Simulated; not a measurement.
# Zr₂CCl₂ MXene bilayer from above and from the side

Zr₂CCl₂ MXene bilayer; a = 3.371 Å in the plane. This is the relaxed structure, by PBEsol with D3(BJ) dispersion.

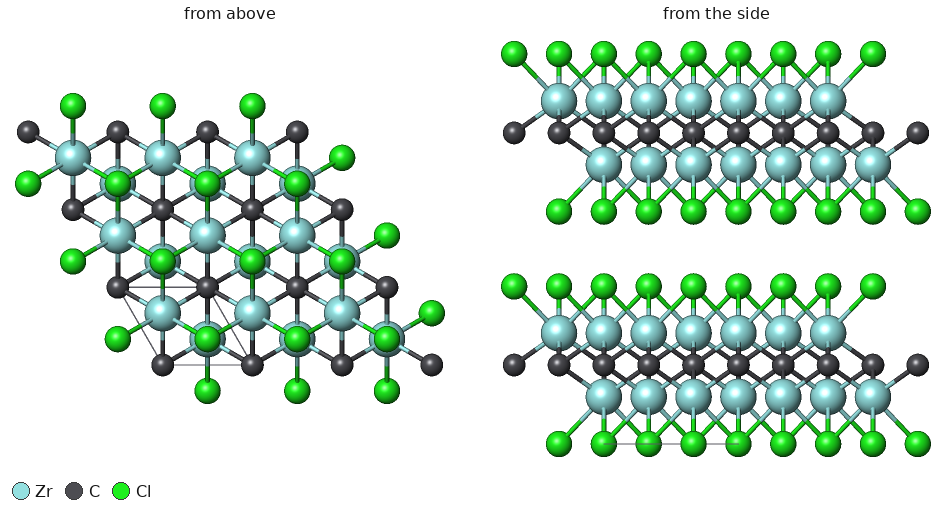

Two layers lie on one another. The gap between them, from the highest nuclei of one to the lowest of the next, measures 2.81 Å, and no bonds cross it. The closest atoms on its two sides are 3.42 Å apart. Around each Zr lie three C and three Cl, at the corners of a distorted octahedron, 2.28–2.63 Å away. Seen from above, the upper and lower neighbours of Zr show at different places, turned by about 60°, which tells the octahedron from a prism.

Measured cost: 1.8 min on 4 threads of Intel Xeon Platinum 8375C at 2.90GHz (Ice Lake), shared host (cell relaxation, PBEsol-D3(BJ), Zr2CCl2, 10 atoms, k-mesh 12×12×1, cutoff 420 eV).
